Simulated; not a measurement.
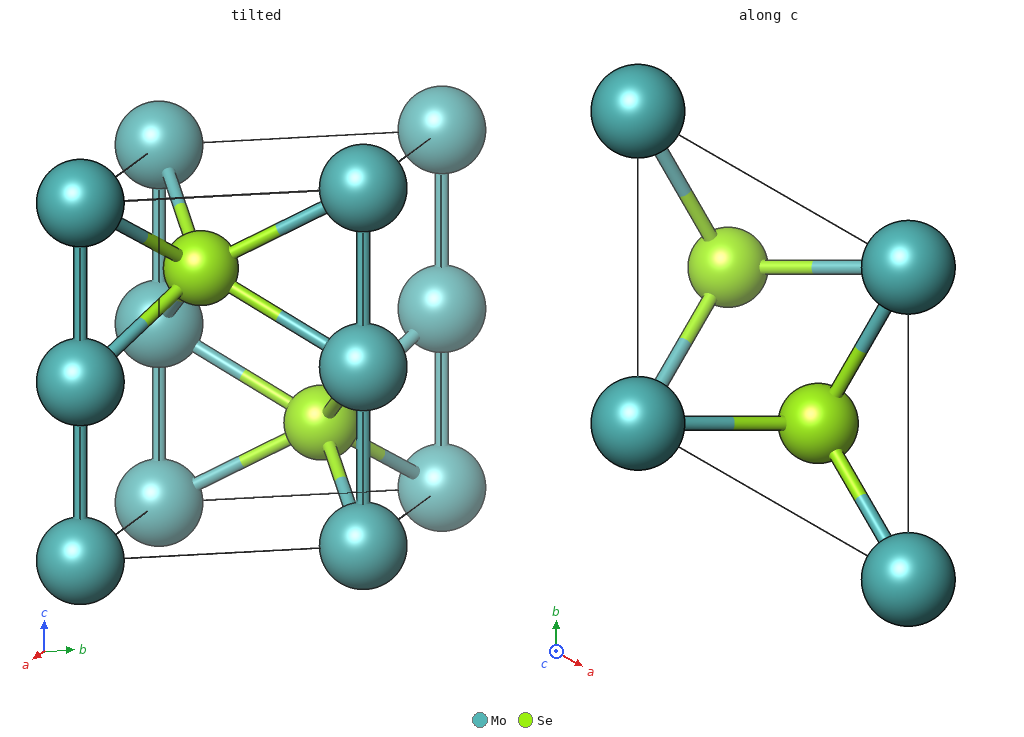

A ball-and-stick picture of a crystal structure, seen slightly off an axis and along the c axis. The wireframe shows the conventional unit cell.

MoSe, nickel arsenide (NiAs) type, space group P6_3/mmc (No. 194), a = 4.073 Å, b = 4.073 Å, c = 5.099 Å, α = 90.00°, β = 90.00°, γ = 120.00°. It goes back to a structure type filled with these elements by a generator (whether the compound takes this form wasn't checked). Earlier steps of the study, as a rule a relaxation of our own, may have changed the cell and positions, so they can lie some per cent off the listed ones. An electronic-structure calculation with the program was run on it.

This one geometry was computed with an electronic-structure code (DFT, plane waves, PAW) at four levels of theory: PBEsol, PBE with spin-orbit coupling, LDA and r2SCAN.

Question: Which level gives the highest pressure at this volume, and what does that say about its equilibrium volume?

Answer: Highest: PBE with spin-orbit coupling (0.1 GPa), which points to the largest equilibrium volume. Lowest, with the smallest volume: LDA (-8.7 GPa). Levels within 0.5 GPa of each other can't be told apart.

Question: How does the band gap change with the level of theory?

Answer: All levels give a metal.

Question: Collect the results in a table.

Answer:
| level | cutoff (eV) | k-mesh of the run's cell | gap (eV) | pressure (GPa) | absolute moment (μB/atom) |
| --- | --- | --- | --- | --- | --- |
| PBEsol | 420 | 10×10×6 | metal | -5.8 | 0.00 |
| PBE with spin-orbit coupling | 420 | 10×10×6 | metal | 0.1 | 0.00 |
| LDA | 420 | 10×10×6 | metal | -8.7 | 0.00 |
| r2SCAN | 500 | 10×10×6 | metal | -1.3 | 0.06 |

Gaps are taken on the k-mesh, the band path or extra points of each run.

Wall-clock times with 4 atoms in the input: LDA single point, 7.2 s; PBEsol single point, 7.5 s; r2SCAN single point, 45 s; PBE single point with spin-orbit coupling, 2.4 min. They ran on 2 threads of Arm Neoverse V2. Launch command: `dft run input.yaml --threads 2 --pin off --max-ram 2662MiB --backend cpu --events-out ev --progress --plain --runs-dir out`. The times give a sense of scale, and aren't a controlled comparison. The hosts were shared with other jobs. The program was a development build.
